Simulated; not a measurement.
# Dielectric response of Li2Se (111) films, part 4 of 4

Wanted: ε of antifluorite Li2Se (111) by finite fields on slabs, and the band edges against the vacuum where run.

Plane-wave DFT, PBEsol, built-in PAW.

So far, gap on the k-mesh (eV): step 2 (relaxing the slab, 6 atoms, units 2) 3.26; step 16 (relaxation, 15 atoms, units 5) 3.05; step 17 (single point, 15 atoms, units 5, field 0.05 V/Å) 3.03; step 18 (atoms held, 15 atoms, units 5, field -0.05 V/Å) 3.03; step 20 (relaxing in the field, 15 atoms, units 5, field 0.05 V/Å) 3.05.

## Step 21: Relaxing in the field, 15 atoms, units 5, field -0.05 V/Å

The opposite sign, again from the field-free geometry; the difference of the two cancels what relaxes without a field.

input.yaml reads:

```yaml
crystal:
  lattice:
    - [4.2426406861, -2.9e-09, 0.0]
    - [-2.1213203406, 3.6742346148, 0.0]
    - [0.0, 0.0, 33.5884572681]
  atoms:
    - { symbol: Li, position: [0.6666666667, 0.3333333333, 0.2765776517] }
    - { symbol: Se, position: [0.3333333333, 0.6666666667, 0.295448497] }
    - { symbol: Li, position: [0.0, 0.0, 0.3223331881] }
    - { symbol: Li, position: [0.3333333333, 0.6666666667, 0.3724865192] }
    - { symbol: Se, position: [0.0, 0.0, 0.3982903337] }
    - { symbol: Li, position: [0.6666666667, 0.3333333333, 0.4234413282] }
    - { symbol: Li, position: [0.0, 0.0, 0.4747846128] }
    - { symbol: Se, position: [0.6666666667, 0.3333333333, 0.4999999993] }
    - { symbol: Li, position: [0.3333333333, 0.6666666667, 0.5252153859] }
    - { symbol: Li, position: [0.6666666667, 0.3333333333, 0.5765586706] }
    - { symbol: Se, position: [0.3333333333, 0.6666666667, 0.6017096666] }
    - { symbol: Li, position: [0.0, 0.0, 0.6275134805] }
    - { symbol: Li, position: [0.3333333333, 0.6666666667, 0.6776668114] }
    - { symbol: Se, position: [0.0, 0.0, 0.7045515047] }
    - { symbol: Li, position: [0.6666666667, 0.3333333333, 0.7234223503] }
kpoints:
  mp_grid: { grid: [6, 6, 1] }
hamiltonian:
  xc: pbesol
scf:
  occupations: { method: fixed }
  convergence: { dr2_threshold: 1.0e-10 }
efield:
  axis: 3
  dipole_correction: true
  ramp_position: 0.97
  ramp_width: 0.06
  amplitude: -0.05
relax:
  f_tol: 0.0006
  max_steps: 70
output:
  write_potential: true
  write_density: true
  volumetric_format: npy
```

On the command line:

```sh
$ dft run input.yaml --threads 4 --pin off --max-ram 6144MiB --backend cpu --events-out ev --progress --plain --runs-dir out
```

Numbers of over 12 decimals in the logs are rounded to 6 here.

The program printed:

```text
[...]
Crystal: 15 atoms, lattice volume = 523.592 Å³
Basis set: ecut = 420 eV, 10175 PW (Γ), exchange–correlation on 60×60×450 points (8 copies of the dense FFT grid, shifted against one another)
Bands: 70, of which v1, the nominal top of the filled ones, is band 55 counted from 1 (54 counted from 0)
Symmetry: 6 space group operations
k-points: 7 of 36 (time reversal used)
[...]
- { symbol: Se, position: [0.666667, 0.333333, 0.500082] }
    - { symbol: Li, position: [0.333333, 0.666667, 0.525194] }
    - { symbol: Li, position: [0.666667, 0.333333, 0.576539] }
    - { symbol: Se, position: [0.333333, 0.666667, 0.601793] }
    - { symbol: Li, position: [0, 0, 0.627503] }
    - { symbol: Li, position: [0.333333, 0.666667, 0.677654] }
    - { symbol: Se, position: [0, 0, 0.704653] }
    - { symbol: Li, position: [0.666667, 0.333333, 0.723269] }
[key lines of the parts left out:]
SCF converged after 7 iterations
Free energy (F): -29169.210861 eV
Fermi energy:    -0.525902 eV
Dipole field:    D = -0.023805 V/Å  (p = -0.068880 e·Å, saw-weighted, corrected)
```

Run time: 17 s. Hardware: 4 threads of Arm Neoverse V2, shared host; peak memory 1 GiB.

The relaxation took 3 steps and lowered the energy by 2.3e-4 eV; the largest force on the free atoms ends at 1.4e-4 eV/Å.

The dipole is -0.0689 e·Å, and the gap on the mesh 3.046 eV.

## Step 22: Response with the atoms relaxed, 15 atoms, units 5

This step: plane-wave DFT, PBEsol, built-in PAW; response to a field along the normal, atoms relaxed.

Local field over the applied field, running mean. From the potentials at -0.05 and 0.05 V/Å; running mean over 3.464 Å, taken twice. Local field over applied field against z:

| z (Å) | local field over applied field |
| --- | --- |
| 6 | 0.902 |
| 8 | 0.491 |
| 10 | 0.157 |
| 12 | 0.128 |
| 14 | 0.130 |
| 16 | 0.127 |
| 18 | 0.127 |
| 20 | 0.133 |
| 22 | 0.116 |
| 24 | 0.168 |
| 26 | 0.594 |
| 28 | 0.956 |

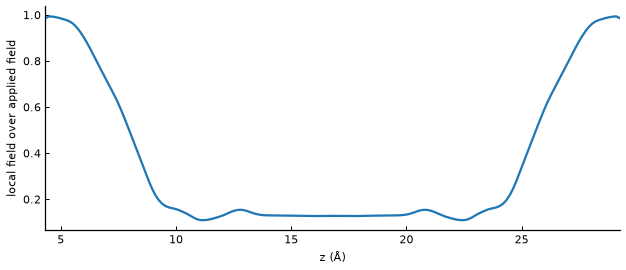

Local field over applied field against z.

The induced dipole is that of a conductor 15.99 Å thick.

## Step 23: Electronic ε from the series

This step: plane-wave DFT, PBEsol, built-in PAW; permittivity from the thickness series, atoms held.

Each added layer adds t(1 − 1/ε) to the dipole term, so the slope against thickness gives ε without a choice of where the film ends.

This step gave:

```
slope                : 0.7733
intercept of the fit : 2.206 Å
ε of the interior    : 4.411
```

The equivalent conductor thickness by distance between the outer atoms:

| distance between the outer atoms (Å) | equivalent conductor thickness (Å) |
| --- | --- |
| 4.75 | 5.88 |
| 8.17 | 8.53 |
| 15.01 | 13.8 |

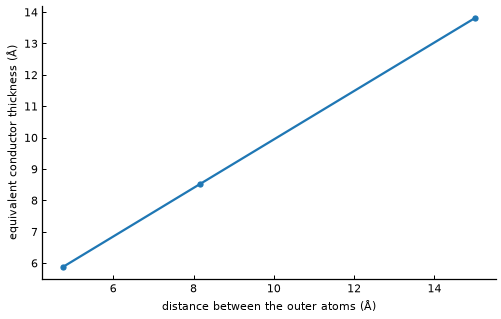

Equivalent conductor thickness against distance between the outer atoms.

By hand, from the thinnest and the thickest film: slope = (13.811 − 5.877) / (15.009 − 4.749) = 0.773, so ε = 1/(1 − 0.773) = 4.41.

## Step 24: Static ε from the series

This step: plane-wave DFT, PBEsol, built-in PAW; permittivity from the thickness series, atoms relaxed.

The same fit for the relaxed films. The nearer its slope lies to 1, the more ε hangs on small errors.

This step gave:

```
slope                : 0.8716
intercept of the fit : 2.909 Å
ε of the interior    : 7.791
```

Equivalent conductor thickness against distance between the outer atoms:

| distance between the outer atoms (Å) | equivalent conductor thickness (Å) |
| --- | --- |
| 4.75 | 7.05 |
| 8.17 | 10.0 |
| 15.01 | 16.0 |

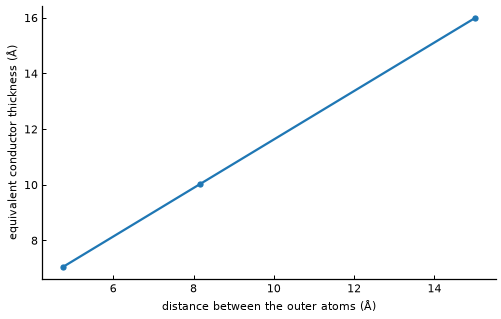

Equivalent conductor thickness, plotted against distance between the outer atoms.

By hand, from the thinnest and the thickest film: slope = (15.991 − 7.048) / (15.009 − 4.749) = 0.872, so ε = 1/(1 − 0.872) = 7.79. One nm of such a film has the capacitance of 3.9/7.79 = 0.50 nm of SiO₂ (its equivalent oxide thickness).

## Step 25: Varying the input: efield.amplitude = 0.2

This step: plane-wave DFT, PBEsol, built-in PAW.

System of this step: Li2Se (111), 2 units. The cell holds 6 atoms: 4 Li and 2 Se. Its edges and angles: a = 4.243 Å, b = 4.243 Å, c = 23.196 Å, α = 90.0°, β = 90.0°, γ = 120.0°. It derives from Li2Se (antifluorite Li2Se). Vacuum lies along c.

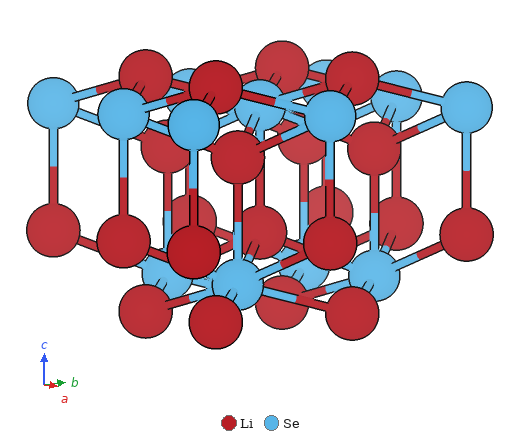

The cell of this step (lithium red, selenium blue). 2×2×1 cells are drawn. Some periodic images of atoms are drawn too.

A run with a changed input: it repeats the earlier run at 0.05 V/Å, 2 units with efield.amplitude from 0.05 to 0.2.

input.yaml, the sections that differ from step 21:

```yaml
crystal:
  lattice:
    - [4.2426406861, -2.9e-09, 0.0]
    - [-2.1213203406, 3.6742346148, 0.0]
    - [0.0, 0.0, 23.1961524227]
  atoms:
    - { symbol: Li, position: [0.6666666667, 0.3333333333, 0.3976264268] }
    - { symbol: Se, position: [0.3333333333, 0.6666666667, 0.4247639798] }
    - { symbol: Li, position: [0.0, 0.0, 0.4645015423] }
    - { symbol: Li, position: [0.3333333333, 0.6666666667, 0.5354984575] }
    - { symbol: Se, position: [0.0, 0.0, 0.5752360204] }
    - { symbol: Li, position: [0.6666666667, 0.3333333333, 0.6023735732] }
efield:
  axis: 3
  dipole_correction: true
  ramp_position: 0.97
  ramp_width: 0.06
  amplitude: 0.2
# kpoints, hamiltonian, scf, output: as in step 21
# relax: removed
```

The program printed:

```text
[...]
Crystal: 6 atoms, lattice volume = 361.592 Å³
Basis set: ecut = 420 eV, 7043 PW (Γ)
Bands: 28, of which v1, the nominal top of the filled ones, is band 22 counted from 1 (21 counted from 0)
Symmetry: 6 space group operations
k-points: 7 of 36 (time reversal used)
[...]
SCF iter   1: F=—  HF=-11668.579865 eV  |F-HF|=—  |Δ(HF+E_count)|=         —  Δρ=1.63e-2  dr2=3.67e0  ethr=3.10e-3  p=0.127 e·Å  D=6.36e-2 V/Å  ΔV_dip=-1.47 eV  dr2_dipole=2.40e-3  V_vac-E_F(+/−)=10.71/8.00 eV  ⟨swp⟩=5.6  Hψ=788  notcnv=0  defer=26
[...]
SCF iter  12: F=-11667.302083 eV  HF=-11667.302083 eV  |F-HF|=4.55e-11  |Δ(HF+E_count)|=  1.64e-10  Δρ=7.39e-8  dr2=1.48e-11  ethr=1.00e-12  p=0.101 e·Å  D=5.07e-2 V/Å  ΔV_dip=-1.18 eV  dr2_dipole=3.81e-15  V_vac-E_F(+/−)=6.23/3.21 eV  ⟨swp⟩=13.9  Hψ=949  notcnv=0
SCF 1 converged in 12 iterations: F = -11667.302083 eV  dr2 = 1.48e-11
[...]
SCF converged after 12 iterations
[...]
Free energy (F): -11667.302083 eV
[...]
Internal energy: -11667.302083 eV  (E = F + TS)
E sigma→0 (E₀):  -11667.302083 eV
Fermi energy:    -2.356680 eV
Dipole field:    D = 0.050700 V/Å  (p = 0.101313 e·Å, saw-weighted, corrected)
Work function:   not extracted (applied field tilts the vacuum); planar V_es + V_field profile in the machine report
[...]
--- Band table (eV; the first three rows and the last of 7) ---
  k-point 0: bands = [... 18 lower, -2.6510, -2.6510, -2.3567, -2.3567, 0.7813, 1.4760, 1.9045, 2.4559, ... 2 higher]
  k-point 1: bands = [... 18 lower, -3.0440, -2.9257, -2.7636, -2.5424, 1.2000, 1.8307, 2.1232, 2.6798, ... 2 higher]
  k-point 2: bands = [... 18 lower, -3.6631, -3.3519, -2.8849, -2.7290, 1.5174, 2.1097, 2.5870, 2.9565, ... 2 higher]
  k-point 6: bands = [... 18 lower, -4.2587, -3.7895, -3.0969, -2.9652, 2.0810, 3.3516, 3.4930, 3.5270, ... 2 higher]
```

Wall time 2.4 s (4 threads); peak memory 0.55 GiB; 8.7 s of CPU time.

This step gave:

```yaml
gap_on_the_k_mesh: 3.138 eV
dipole_along_the_normal: 0.1013 e·Å
```

| quantity | this run | earlier run | difference |
| --- | --- | --- | --- |
| dipole along the normal (e·Å) | 0.1013 | 0.02531 | 0.076 |
| gap on the k-mesh (eV) | 3.138 | 3.253 | -0.12 |

The applied field differs between the two, so the dipoles differ in any case.

Besides the dipole, what moves beyond 0.01 in its unit (for the dipole 0.5 % and 5e-5 e·Å): gap on the k-mesh (-0.115 eV).

## Step 26: Varying the input

An input spoilt on purpose, to show how the run answers: it repeats the earlier run at 0.05 V/Å, 2 units with efield.axis from 3 to 2, and scf.max_iter set to 80.

input.yaml: that of step 25 with these lines changed.

```diff
@@ -19,4 +19,5 @@
   convergence: { dr2_threshold: 1.0e-10 }
+  max_iter: 80
 efield:
-  axis: 3
+  axis: 2
   dipole_correction: true
@@ -24,3 +25,3 @@
   ramp_width: 0.06
-  amplitude: 0.2
+  amplitude: 0.05
 output:
```

The program printed:

```text
Engine: dft, aarch64-unknown-linux-gnu
Pseudopotentials: kind: paw
Pseudopotential: Li, paw, valence charge 3, recommended cutoff 420 eV (normal), Li.paw
Pseudopotential: Se, paw, valence charge 16, recommended cutoff 420 eV (normal), Se.paw
Functional definition: PBEsol
  exchange = pbesol_x
  correlation = pbesol_c
Crystal: 6 atoms, lattice volume = 361.592 Å³
Basis set: ecut = 420 eV, 7043 PW (Γ)
Bands: 28, of which v1, the nominal top of the filled ones, is band 22 counted from 1 (21 counted from 0)
Symmetry: 2 space group operations
k-points: 13 of 36 (time reversal used)
Non-local potential: Li, projectors of the file, l = 0: 3, l = 1: 2, l = 2: 1
Non-local potential: Se, projectors of the file, l = 0: 2, l = 1: 2, l = 2: 3, l = 3: 1
PAW form: soft (Blöchl's): semilocal exchange-correlation on the pseudo side does not see the compensation charge
PAW frozen core: Se, regenerated for the run's functional, and the local potential with it (the file was generated under x = pbe(κ = 0.804, μ = 0.219515), c = pbe(β = 0.066725))
PAW one-centre angular grid: Li, 110 points (default); XC on 64 Gauss nodes
PAW one-centre angular grid: Se, 590 points (default); XC on 64 Gauss nodes
Initial density: superposition of atomic densities (neutral atoms: chi_scale 0, normalization atom, screened)
Initial wavefunctions: pseudopotential atomic-orbital guess
Functional: x = pbesol(κ = 0.804, μ = 0.123457), c = pbesol(β = 0.046)
Error: efield: ion 2 (Li) at fractional coordinate 0.0000 along the field axis lies inside the sawtooth ramp with 2 of the planes that the density is read on at each end, [0.9033, 0.0967] — the ramp must sit in vacuum (an ion there feels the fictitious reversed slope); set or move the ramp (efield.ramp_position / ramp_width) or move the geometry
```

Elapsed: 0.2 s, on 4 threads; peak memory 0.35 GiB.

The input was rejected at the start.

The program's message: “Error: efield: ion 2 (Li) at fractional coordinate 0.0000 along the field axis lies inside the sawtooth ramp with 2 of the planes that the density is read on at each end, [0.9033, 0.0967] — the ramp m …”

The fault put into the input: the field along an axis without vacuum.

## Step 27: Results

| Property | Result |
| --- | --- |
| electronic ε from the thickness series | 4.41 |
| static ε from the thickness series | 7.79 |
| local electronic ε, middle of 5 units | 4.40 |

What this shows: The films give an electronic ε of 4.41 and a static ε of 7.79. The slope of the series and the field inside the thickest film give 4.41 and 4.40, in agreement. Ions raise ε from 4.41 to 7.79. The in-plane lattice constants are held at typed bulk values. Semilocal functionals tend to overestimate the electronic ε a little.

[Logs are printed without paths, hosts, clocks, repeated set-up lines and the standing remarks that a program may print on its own settings, such as how far it seeks lower states.]

[Hosts, paths, dates, database ids (printed as entryN), source tags and the programs' standing remarks are cut or masked in the printed files.]

[Maps of the electrostatic potential energy from the program leave out the sawtooth potential of an applied field or a dipole correction, so their vacuum need not be flat; planar profiles and work functions include it.]
